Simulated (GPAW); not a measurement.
# Where the electrons go in MnAu

MnAu, cubic, space group Pm3̄m (No. 221), a = 3.218 Å. Plotted is the density by PBE in GPAW (a 450 eV cutoff and 7 × 7 × 7 k-points) minus the superposed densities of free spherical atoms, in a plane that holds the shortest Au–Mn distance. The cell and the atoms were relaxed with PBE first. The run is spin-polarised and started ferromagnetic. Green marks more electrons than in the free atoms, pink fewer; grey discs hide the 0.65 Å about each nucleus in or near the plane. Values under −0.07 e/Å³, found near nuclei, share the last colour.

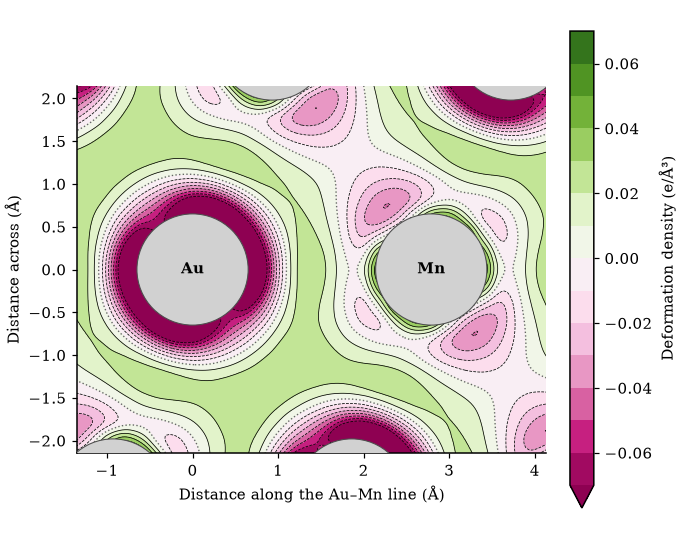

Au and Mn are 2.79 Å apart. Halfway between them the deformation density is 0.029 e/Å³. The structure is taken as given: this run doesn't tell whether it is the form that the compound takes at room conditions.

Unless a measurement is named, the values are calculated.

Measured cost: 13 s on 4 MPI ranks of Arm Neoverse N1, shared host (GPAW, SCF and density, PBE, spin-polarised, MnAu, 2 atoms, k-mesh 7×7×7, cutoff 450 eV).
